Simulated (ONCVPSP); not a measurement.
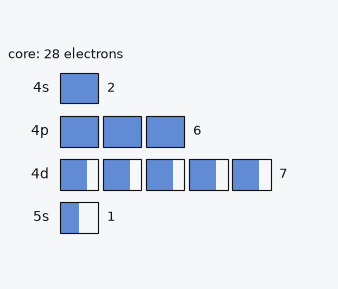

*The valence shells of the reference configuration: a box for each of the 2l + 1 orbitals, shaded by the share of the shell that is filled, with the electron count at the right.*

**Run report: Ru, pseudopotential generation (part 1 of 2)**

- system: ruthenium (Ru, Z = 44), core [Ar] 3d10, reference valence 4s2 4p6 4d7 5s1, valence charge 16.
- method: ONCV potential, revPBE, fully relativistic, made with ONCVPSP 4.0.1

**Input file**
```
# ATOM AND REFERENCE CONFIGURATION
# atsym  z   nc   nv     iexc    psfile
  Ru 44.00    6    4  -102130      upf
#
#   n    l    f
    1    0    2.00
    2    0    2.00
    2    1    6.00
    3    0    2.00
    3    1    6.00
    3    2   10.00
    4    0    2.00
    4    1    6.00
    4    2    7.00
    5    0    1.00
#
# PSEUDOPOTENTIAL AND OPTIMIZATION
# lmax
    2
#
#   l,   rc,      ep,       ncon, nbas, qcut
    0    1.85    0.00    4    8    8.30
    1    1.15    0.00    5    9    8.20
    2    1.60    0.00    4    7    5.70
#
# LOCAL POTENTIAL
# lloc, lpopt,  rc(5),   dvloc0
    4    5    0.85    3.00
#
# VANDERBILT-KLEINMAN-BYLANDER PROJECTORs
# l, nproj, debl
    0    2    1.70
    1    2    1.60
    2    2    2.30
#
# MODEL CORE CHARGE
# icmod, fcfact, rcfact
    3    5.75    1.35
#
# LOG DERIVATIVE ANALYSIS
# epsh1, epsh2, depsh
   -4.00    5.00    0.02
#
# OUTPUT GRID
# rlmax, drl
    6.00    0.01
#
# TEST CONFIGURATIONS
# ncnf
    4
# nvcnf
#   n    l    f
    4
    4    0    2.00
    4    1    6.00
    4    2    7.00
    5    0    0.00
#
    4
    4    0    2.00
    4    1    6.00
    4    2    6.00
    5    0    0.00
#
    4
    4    0    2.00
    4    1    6.00
    4    2    5.00
    5    0    0.00
#
    5
    4    0    2.00
    4    1    6.00
    4    2    7.00
    5    0    0.00
    5    1    1.00
#
```

Hardware: 1 CPU thread, shared host.

Launched with:
```bash
oncvpspr.x < Ru.dat > Ru.out
```

**The program's output (extracts)**
```
ONCVPSP  (Optimized Norm-Conservinng Vanderbilt PSeudopotential)
relativistic version 4.0.1

#   n    l    f        energy (Ha)
    1    0    2.00    -8.0580570D+02
    2    0    2.00    -1.1583049D+02
    2    1    6.00    -1.0220354D+02    -1.0701447D+02
    3    0    2.00    -2.0399464D+01
    3    1    6.00    -1.6164704D+01    -1.6981021D+01
    3    2   10.00    -9.9615062D+00    -1.0120546D+01
    4    0    2.00    -2.8027672D+00
    4    1    6.00    -1.6640832D+00    -1.7878556D+00
    4    2    7.00    -1.8440281D-01    -1.9621891D-01
    5    0    1.00    -1.5215820D-01

Reference configufation results
  iterations    31
  all-electron total energy (Ha)   -4.53174925D+03

Begin loop to  construct optimized pseudo wave functions
and semi-local pseudopoentials for all angular momenta

Calculating optimized projector #   1

 for l=   0

    Fraction of norm inside rc  0.977919
    Optimizing pswf for qcut=   8.31 a_B^-1,  ecut=  34.50 Ha
    Residual kinetic energy error=  1.95D-08 Ha

    Energy error per electron        Cutoff
         Ha          eV             Ha
         0.01000     0.27211       13.64
         0.00100     0.02721       19.18
         0.00010     0.00272       23.44
         0.00001     0.00027       26.85

Calculating optimized projector #   2

 for l=   0

    Fraction of norm inside rc  0.077830
    Optimizing pswf for qcut=   8.31 a_B^-1,  ecut=  34.50 Ha
    Residual kinetic energy error=  2.23D-08 Ha

    Energy error per electron        Cutoff
         Ha          eV             Ha
         0.01000     0.27211        6.08
         0.00100     0.02721       17.32
         0.00010     0.00272       22.60
         0.00001     0.00027       26.76

WARNING wellstate: negative energy specified for n= 5 l=  1
WARNING scattering state with energy  0.25000000
WARNING will be used for the first projector

   Wellstate for l =  1  n =  5 kap= -2
     eigenvalue =   0.2500
     asymptotic potential =   0.7500
     half-point radius =  3.9694

Calculating optimized projector #   1

 for l=   1

    Fraction of norm inside rc  0.558256
    Optimizing pswf for qcut=   8.21 a_B^-1,  ecut=  33.71 Ha
    Residual kinetic energy error=  1.86D-03 Ha

    Energy error per electron        Cutoff
         Ha          eV             Ha
         0.01000     0.27211       26.16
         0.00100     0.02721       39.69
         0.00010     0.00272      162.33
         0.00001     0.00027      195.71

Calculating optimized projector #   2

 for l=   1

    Fraction of norm inside rc  0.056523
    Optimizing pswf for qcut=   8.21 a_B^-1,  ecut=  33.71 Ha
    Residual kinetic energy error=  3.86D-04 Ha

    Energy error per electron        Cutoff
         Ha          eV             Ha
         0.01000     0.27211       10.39
         0.00100     0.02721       29.32
         0.00010     0.00272       88.07
         0.00001     0.00027      236.50

   Wellstate for l =  1  n =  5 kap=  1
     eigenvalue =  -0.1879

Calculating optimized projector #   1

 for l=   1

    Fraction of norm inside rc  0.589703
    Optimizing pswf for qcut=   8.21 a_B^-1,  ecut=  33.71 Ha
    Residual kinetic energy error=  2.38D-03 Ha

    Energy error per electron        Cutoff
         Ha          eV             Ha
         0.01000     0.27211       26.77
         0.00100     0.02721       53.78
         0.00010     0.00272      172.08
         0.00001     0.00027      200.68

Calculating optimized projector #   2

 for l=   1

    Fraction of norm inside rc  0.055744
    Optimizing pswf for qcut=   8.21 a_B^-1,  ecut=  33.71 Ha
    Residual kinetic energy error=  4.45D-04 Ha

    Energy error per electron        Cutoff
         Ha          eV             Ha
         0.01000     0.27211       10.84
         0.00100     0.02721       30.01
         0.00010     0.00272       65.09
         0.00001     0.00027      232.09

   Wellstate for l =  2  n =  6 kap= -3
     eigenvalue =   2.1156
     asymptotic potential =   2.6156
     half-point radius =  3.8076

Calculating optimized projector #   1

 for l=   2

    Fraction of norm inside rc  0.539786
    Optimizing pswf for qcut=   5.70 a_B^-1,  ecut=  16.24 Ha
    Residual kinetic energy error=  9.37D-03 Ha

    Energy error per electron        Cutoff
         Ha          eV             Ha
         0.01000     0.27211       16.16
         0.00100     0.02721       51.18
         0.00010     0.00272       66.39
         0.00001     0.00027       79.32

Calculating optimized projector #   2

 for l=   2

    Fraction of norm inside rc  0.088194
    Optimizing pswf for qcut=   5.70 a_B^-1,  ecut=  16.24 Ha
    Residual kinetic energy error=  1.23D-02 Ha

    Energy error per electron        Cutoff
         Ha          eV             Ha
         0.01000     0.27211       16.62
         0.00100     0.02721       22.79
         0.00010     0.00272       43.62
         0.00001     0.00027       68.00

   Wellstate for l =  2  n =  6 kap=  2
     eigenvalue =   2.1038

Calculating optimized projector #   1

 for l=   2

    Fraction of norm inside rc  0.552495
    Optimizing pswf for qcut=   5.70 a_B^-1,  ecut=  16.24 Ha
    Residual kinetic energy error=  1.03D-02 Ha

    Energy error per electron        Cutoff
         Ha          eV             Ha
         0.01000     0.27211       16.40
         0.00100     0.02721       52.29
         0.00010     0.00272       66.80
         0.00001     0.00027       85.13

Calculating optimized projector #   2

 for l=   2

    Fraction of norm inside rc  0.087964
    Optimizing pswf for qcut=   5.70 a_B^-1,  ecut=  16.24 Ha
    Residual kinetic energy error=  1.31D-02 Ha

    Energy error per electron        Cutoff
         Ha          eV             Ha
         0.01000     0.27211       16.77
         0.00100     0.02721       23.19
         0.00010     0.00272       44.48
         0.00001     0.00027       68.40

Construct Vanderbilt / Kleinmman-Bylander projectors

B matrix Hermiticity error, ll=  0  kap= -1
   1   2    2.5376D-04

  Orthonormal projector coefficients  1.4744E+01  1.9607E+00

B matrix Hermiticity error, ll=  1  kap= -2
   1   2    2.2336D-04

  Orthonormal projector coefficients  1.4436E+01  4.1426E+00

B matrix Hermiticity error, ll=  1  kap=  1
   1   2    2.4325D-04

  Orthonormal projector coefficients  1.4001E+01  3.8595E+00

B matrix Hermiticity error, ll=  2  kap= -3
   1   2   -2.0843D-04

  Orthonormal projector coefficients -9.6733E+00  6.0181E+00

B matrix Hermiticity error, ll=  2  kap=  2
   1   2   -2.1194D-04

  Orthonormal projector coefficients -8.3774E+00  6.1658E+00

 Orthonormal scalar projector coefficients, l =  1
  1.4244E+01  4.0212E+00  7.2161E-02  2.0464E-03

 Orthonormal spin-orbit projector coefficients, l =  1
  1.4406E+00 -1.0532E+00  2.0174E-01 -1.1054E-01

 Orthonormal scalar projector coefficients, l =  2
 -9.1517E+00  6.0741E+00 -5.8626E-04  3.4189E-04

 Orthonormal spin-orbit projector coefficients, l =  2
 -5.7849E-01 -3.6740E-02  3.0002E-02  7.7659E-03

Model core correction analysis
  based on d2Exc/dn_idn_j

d2excae - all-electron derivatives

   -2.669042D-02   -2.341685D-02   -1.276086D-02   -1.302217D-03
   -2.341696D-02   -2.164121D-02   -1.344022D-02   -1.567596D-03
   -1.276098D-02   -1.344028D-02   -1.351765D-02   -7.359943D-03
   -1.302186D-03   -1.567442D-03   -7.359045D-03   -2.375850D-02

d2excps - pseudofunction derivatives with no core correction

   -4.741807D-02   -3.247612D-02   -1.670339D-02   -2.658773D-03
   -3.247749D-02   -3.108293D-02   -1.900495D-02   -2.092169D-03
   -1.670363D-02   -1.900511D-02   -1.887894D-02   -9.448336D-03
   -2.659872D-03   -2.091664D-03   -9.446250D-03   -2.962424D-02

rms 2nd derivative error    7.297554E-03

rmatch, rhocmatch    0.6934   15.5248

Teter function model core charge with specified parameters

d2excps - pseudofunction derivatives with core correction

   -2.924782D-02   -2.672530D-02   -1.520140D-02   -1.368299D-03
   -2.672520D-02   -2.774324D-02   -1.810424D-02   -1.694959D-03
   -1.520146D-02   -1.810436D-02   -1.873938D-02   -9.332653D-03
   -1.368117D-03   -1.694429D-03   -9.330567D-03   -2.953348D-02

rms 2nd derivative error    3.441662E-03

Pseudoatom total energy  -94.968087

Diagnostic tests using Vanderbilt-Kleinman-Bylander pseudopotentials
  relativistic with J = L +/- 1/2 projectors

   l  kap   rcore       rmatch      e in        delta e    norm test   slope test

   0  -1   1.8606498   1.9171431  -2.8027672   0.0000020   1.0001721   1.0001535
   0  -1   1.8606498   1.9171431  -0.1521582   0.0000016   1.0000251   1.0000199

   1  -2   1.1529917   1.1879990  -1.6640832  -0.0000454   1.0001475   1.0002167
   1   1   1.1529917   1.1879990  -1.7878556   0.0000026   1.0001598   1.0001645
   1  -2   1.1529917   1.1879990   0.2500000   0.0000033   1.0003848   1.0003848
   1   1   1.1529917   1.1879990   0.2335164   0.0000054   1.0003970   1.0003970

   2  -3   1.6021941   1.6508401  -0.1844028  -0.0000119   1.0000632   1.0000720
   2   2   1.6021941   1.6508401  -0.1962189   0.0000044   1.0000739   1.0000330
   2  -3   1.6021941   1.6508401   2.1155972  -0.0000154   1.0003209   1.0003209
   2   2   1.6021941   1.6508401   2.1109239  -0.0000054   1.0003121   1.0003121

Diagnostic tests using Vanderbilt-Kleinman-Bylander pseudopotentials
  relativistic with scalar and spin-orbit non-local projectors

   l  kap   rcore       rmatch      e in        delta e    norm test   slope test

   0  -1   1.8606498   1.9171431  -2.8027672   0.0000020   1.0001721   1.0001535
   0  -1   1.8606498   1.9171431  -0.1521582   0.0000016   1.0000251   1.0000199

   1  -2   1.1529917   1.1879990  -1.6640832  -0.0003407   1.0001496   0.9998787
   1   1   1.1529917   1.1879990  -1.7878556  -0.0003073   1.0001665   0.9998758
   1  -2   1.1529917   1.1879990   0.2500000  -0.0005221   1.0003844   1.0003844
   1   1   1.1529917   1.1879990   0.2335164  -0.0005116   1.0003929   1.0003929

   2  -3   1.6021941   1.6508401  -0.1844028   0.0001855   1.0001097   1.0008457
   2   2   1.6021941   1.6508401  -0.1962189   0.0002064   1.0001128   1.0007648
   2  -3   1.6021941   1.6508401   2.1155972   0.0001627   1.0004113   1.0004113
   2   2   1.6021941   1.6508401   2.1109239   0.0001629   1.0004034   1.0004034

Ghost test for J = L + 1/2

 Testing for bound ghosts
   n   l    E NL Schr. Eq   E Basis Diag.   E Cutoff

   1   0       -2.802765       -2.802754     76.60
   2   0       -0.152157       -0.114272     76.60

   2   1       -1.664129       -1.662526    296.82

   3   2       -0.184415       -0.177375    100.42

 Testing for highly-localized positive-energy ghosts
       l    <radius>/rc     E Basis Diag.   E Cutoff

       0        0.481714        2.978975     76.60  WARNING - GHOST(+)

Ghost test for J = L - 1/2

 Testing for bound ghosts
   n   l    E NL Schr. Eq   E Basis Diag.   E Cutoff

   1   0       -2.802765       -2.802754     76.60
   2   0       -0.152157       -0.114272     76.60

   2   1       -1.787853       -1.786686    296.82

   3   2       -0.196215       -0.189809    100.42

 Testing for highly-localized positive-energy ghosts
       l    <radius>/rc     E Basis Diag.   E Cutoff

       0        0.481714        2.978975     76.60  WARNING - GHOST(+)

       2        0.999610       17.431484    100.42  WARNING - GHOST(+)

Test configuration 0

   n   l kap    f        eae           eps        diff
   1   0  -1  2.0000 -805.80570185
   2   0  -1  2.0000 -115.83048925
   2   1  -2  4.0000 -102.20353827
   2   1   1  2.0000 -107.01446879
   3   0  -1  2.0000  -20.39946366
   3   1  -2  4.0000  -16.16470374
   3   1   1  2.0000  -16.98102051
   3   2  -3  6.0000   -9.96150622
   3   2   2  4.0000  -10.12054594
   4   0  -1  2.0000   -2.80276721   -2.80276521    2.00E-06
   4   1  -2  4.0000   -1.66408319   -1.66412860   -4.54E-05
   4   1   1  2.0000   -1.78785557   -1.78785300    2.57E-06
   4   2  -3  4.2000   -0.18440281   -0.18441472   -1.19E-05
   4   2   2  2.8000   -0.19621891   -0.19621455    4.37E-06
   5   0  -1  1.0000   -0.15215820   -0.15215659    1.62E-06

    Total energies and differences
      AE_ref= -4.53174925E+03  AE_tst= -4.53174925E+03  dif=  0.00E+00
      PS_ref= -9.49680870E+01  PS_tst= -9.49680870E+01  dif= -2.84E-14
      PSP excitation error=  2.84E-14

Test configuration 1

   n   l kap    f        eae           eps        diff
   1   0  -1  2.0000 -806.07609617
   2   0  -1  2.0000 -116.09661490
   2   1  -2  4.0000 -102.46988575
   2   1   1  2.0000 -107.28090512
   3   0  -1  2.0000  -20.66677017
   3   1  -2  4.0000  -16.43200162
   3   1   1  2.0000  -17.24829771
   3   2  -3  6.0000  -10.22847041
   3   2   2  4.0000  -10.38749771
   4   0  -1  2.0000   -3.07357295   -3.07468989   -1.12E-03
   4   1  -2  4.0000   -1.93638641   -1.93676364   -3.77E-04
   4   1   1  2.0000   -2.05979180   -2.06021814   -4.26E-04
   4   2  -3  4.2000   -0.45284117   -0.45284124   -6.69E-08
   4   2   2  2.8000   -0.46504029   -0.46503588    4.41E-06
   5   0  -1  0.0000   -0.38043607   -0.38043607    0.00E+00

    Total energies and differences
      AE_ref= -4.53174925E+03  AE_tst= -4.53148585E+03  dif=  2.63E-01
      PS_ref= -9.49680870E+01  PS_tst= -9.47046628E+01  dif=  2.63E-01
      PSP excitation error= -2.29E-05
```

(Continued in part 2.) Outcome of the run: generated, with a spurious state above the valence levels.

Cost: the ONCVPSP run behind this took 7.3 s on one thread (processor not recorded).
